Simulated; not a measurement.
# CH6ClNSSi: vertical energies of changing the electron count, by script

The task is vertical energies of changing the electron count, for CH6ClNSSi. SMILES: NC(S)[SiH2]Cl.

Program: the Python package of the program. Level of theory: PBE/6-31G*. These are calculated values, not measurements.

## Step 1: The system

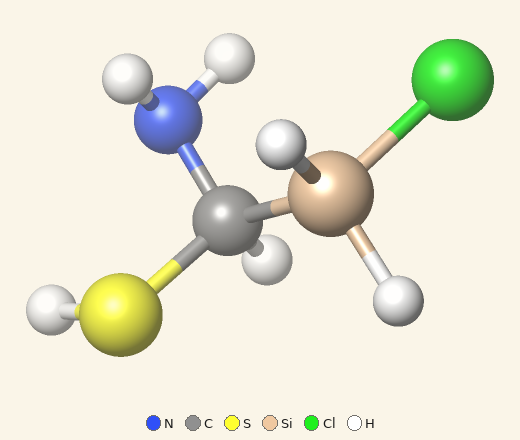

The structure that the script starts from, seen from a chosen angle (nitrogen blue, carbon grey, sulfur yellow, silicon light orange, chlorine green, hydrogen white).

No structure file is read: the coordinates are typed or built in the script.

## Step 2: The script

Contents of ip_ch6clnssi.py:

```python
"""Vertical ionisation energy of CH6ClNSSi."""

import dft as az


def energy_of(molecule, charge=0, unpaired=0):
    calc = (
        molecule.calculation()
        .basis(gaussian="6-31G*")  # atom-centred Gaussian functions
        .functional("pbe")
        .accuracy("high")
        .scf(lower_state_search="light")
    )
    if charge:
        calc = calc.charge(charge)
    if unpaired:
        calc = calc.spin("collinear", total=unpaired)
    return calc.run().report["free_energy_ev"]


def main() -> None:
    system = (
        az.Crystal.molecule()
        .atom("N", [0.1905, 0.9836, 1.0828])
        .atom("C", [-0.2614, -0.247, 0.4641])
        .atom("S", [0.7694, -1.5417, 1.1419])
        .atom("Si", [-0.0581, -0.2813, -1.4122])
        .atom("Cl", [-1.2225, 1.2677, -2.1916])
        .atom("H", [1.1255, 1.2243, 0.8675])
        .atom("H", [-0.3617, 1.7991, 0.6607])
        .atom("H", [-1.2503, -0.4416, 0.7554])
        .atom("H", [0.5731, -1.2099, 2.4801])
        .atom("H", [1.2668, -0.0726, -1.8539])
        .atom("H", [-0.7058, -1.5375, -1.9741])
    )

    # total-energy differences at one geometry
    parent = energy_of(system, 0, 0)
    cation = energy_of(system, 1, 1)
    print(f"E(N)   = {parent:.5f} eV")
    print(f"E(N-1) = {cation:.5f} eV  (1 unpaired)")
    print(f"vertical ionisation energy {cation - parent:.3f} eV")


if __name__ == "__main__":
    main()
```

## Step 3: What the engine is handed

The package turns the script's settings into the engine's input (first run):

```yaml
crystal:
  periodic: [false, false, false]
  atoms:
    - { symbol: "N", position_ang: [0.1905, 0.9836, 1.0828] }
    - { symbol: C, position_ang: [-0.2614, -0.247, 0.4641] }
    - { symbol: S, position_ang: [0.7694, -1.5417, 1.1419] }
    - { symbol: Si, position_ang: [-0.0581, -0.2813, -1.4122] }
    - { symbol: Cl, position_ang: [-1.2225, 1.2677, -2.1916] }
    - { symbol: H, position_ang: [1.1255, 1.2243, 0.8675] }
    - { symbol: H, position_ang: [-0.3617, 1.7991, 0.6607] }
    - { symbol: H, position_ang: [-1.2503, -0.4416, 0.7554] }
    - { symbol: H, position_ang: [0.5731, -1.2099, 2.4801] }
    - { symbol: H, position_ang: [1.2668, -0.0726, -1.8539] }
    - { symbol: H, position_ang: [-0.7058, -1.5375, -1.9741] }
accuracy: high
basis:
  gaussian:
    orbitals: "6-31G*"
hamiltonian:
  xc: pbe
scf:
  lower_state_search: light
```

## Step 4: Running it

On the command line:

```bash
python ip_ch6clnssi.py
```

Standard output:

```text
E(N)   = -33842.22213 eV
E(N-1) = -33833.66913 eV  (1 unpaired)
vertical ionisation energy 8.553 eV
```

Run time: 45 s. Hardware: 1 thread of Arm Neoverse V2, shared host; peak memory 0.43 GiB.

## Step 5: What changed from run to run

The engine's inputs for the other runs:

Run 2, against run 1:

```diff
@@ -20,0 +21,4 @@
+magnetization:
+  spin_polarized: true
+  initial_magnetization: 1.0
+total_charge: 1.0
```

## Step 6: The engine's runs

From the records of these 2 runs:

| run | system | unpaired or total moment | energy (eV) | <S²> | SCF cycles | CPU time (s) |
| --- | --- | --- | --- | --- | --- | --- |
| 1 | CH6ClNSSi | not set | -33842.2221 | 0.00 | 25 | 11 |
| 2 | CH6ClNSSi, charge +1 | 1 | -33833.6691 | 0.75 | 55 | 34 |

Totals carry meaning only in balanced differences at one level of theory.

## Step 7: Results

```
                  quantity     value
vertical ionisation energy  8.553 eV
             runs compared         2
```

The ionisation energy is a difference of two total energies at the neutral geometry. At this unrelaxed geometry removing an electron costs 8.55 eV. The geometry is a force-field or estimated start, not a minimum of this method, and the basis set is short of its limit. All parts are taken at fixed geometry, without zero-point energy. At an unrelaxed start these energies can be a whole eV from those at the minimum, and a small affinity can change sign.
